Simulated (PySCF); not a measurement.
# SCS-MP2/cc-pVTZ run of LiF (SMILES [Li][F])

Aim: the vertical singlet–triplet gap of LiF at SCS-MP2/cc-pVTZ, from 2 runs. The job is set up through a Python script.

The results are computed with PySCF 2.14.0.

5 further runs of the same task are left out: 5 set aside as unsound or not needed.

### 1 The structure to begin with

LiF has 2 atoms, charge 0, and is taken as a singlet. SMILES: `[Li][F]`. The shape is that of a PBE0-D4/def2-TZVP optimisation.

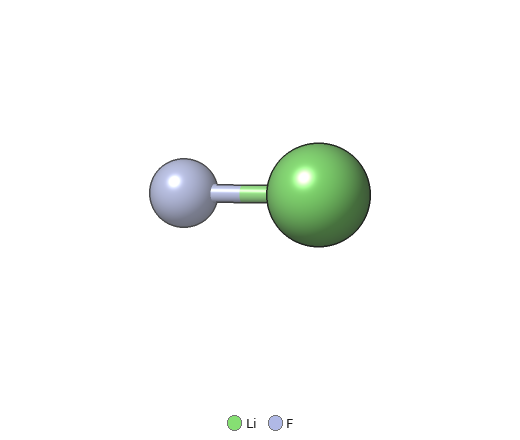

Viewed from a chosen angle; lithium green, fluorine light blue.

### 2 The energy at SCS-MP2/cc-pVTZ

input.py reads:

```python
from pyscf import gto, mp

molecule = gto.M(
    atom=[
    ('Li', (-0.664430, 0.218370, -0.344950)),
    ('F', (0.664430, -0.218370, 0.344950)),
],
    max_memory=1860,
    verbose=3,
    basis='cc-pvtz',
)

mf = molecule.RHF()
mf.conv_tol = 1e-10
mf.kernel()
if not mf.converged:
    mf = mf.newton().run(mf.mo_coeff, mf.mo_occ)

pt = mp.MP2(mf, frozen=1).run()
energy = mf.e_tot + 1.2 * pt.e_corr_os + pt.e_corr_ss / 3
print('E(%s) = %.9f' % ('SCS-MP2', energy))
```

On the command line:

```bash
$ OMP_NUM_THREADS=1 python input.py
```

Output:

```text
converged SCF energy = -106.980115094503
E(RMP2) = -107.27146219588  E_corr = -0.291347101377044
E(SCS-RMP2) = -107.265342089794  E_corr = -0.285226995291758
E(SCS-MP2) = -107.265342090
```

Run time: 1 s. Hardware: 1 thread of Arm Neoverse V1, shared host; peak memory 0.13 GiB.

### 3 The triplet

input.py reads:

```python
from pyscf import gto, scf, mp

molecule = gto.Mole()
molecule.atom = '''
Li    -1.255591     0.412659    -0.651861
F      1.255591    -0.412659     0.651861
'''
molecule.unit = 'bohr'
molecule.charge = 0
molecule.spin = 2
molecule.verbose = 3
molecule.max_memory = 1860
molecule.basis = 'cc-pvtz'
molecule.build()

myscf = scf.UHF(molecule)
myscf.conv_tol = 1e-10
myscf.kernel()
if not myscf.converged:
    myscf = myscf.newton().run(myscf.mo_coeff, myscf.mo_occ)

pt = mp.MP2(myscf, frozen=1).run()
energy = myscf.e_tot + 1.2 * pt.e_corr_os + pt.e_corr_ss / 3
print(f'total energy: {energy:.8f} hartree')
```

On the command line:

```bash
$ OMP_NUM_THREADS=1 python input.py
```

Output:

```text
WARN: HOMO -0.0592948449353354 >= LUMO -0.687900584185884

converged SCF energy = -106.807631783582  <S^2> = 2.0034414  2S+1 = 3.0022934
E(UMP2) = -107.021739874258  E_corr = -0.214108090675777
E(SCS-UMP2) = -107.021243171891  E_corr = -0.213611388308854
total energy: -107.02124317 hartree
```

Run time: 1.3 s. Hardware: 1 thread of Arm Neoverse V1, shared host; peak memory 0.13 GiB.

### 4 Results

At SCS-MP2/cc-pVTZ, 1 core orbital frozen:

| quantity | value |
| --- | --- |
| singlet: total energy | -107.26534 Eh |
| singlet: dipole moment (Hartree–Fock density) | 6.40 D |
| singlet: HOMO energy (Hartree–Fock orbitals) | -12.91 eV |
| singlet: LUMO energy (Hartree–Fock orbitals) | -0.09 eV |
| singlet: HOMO–LUMO gap (Hartree–Fock orbitals) | 12.81 eV |
| singlet: correlation energy (1 core orbital frozen) | -285.2 mEh |
| triplet: total energy | -107.02124 Eh |
| triplet: dipole moment (Hartree–Fock density) | 3.43 D |
| triplet: HOMO energy (Hartree–Fock orbitals) (highest over α and β) | -4.85 eV |
| triplet: LUMO energy (Hartree–Fock orbitals) (lowest over α and β) | -1.91 eV |
| triplet: correlation energy (1 core orbital frozen) | -213.6 mEh |
| triplet: ⟨S²⟩ of the reference determinant | 2.003 |
| vertical energy of the triplet above the singlet | 6.642 eV |

**Reading.** At this shape the triplet lies 6.64 eV (641 kJ/mol) above the singlet.
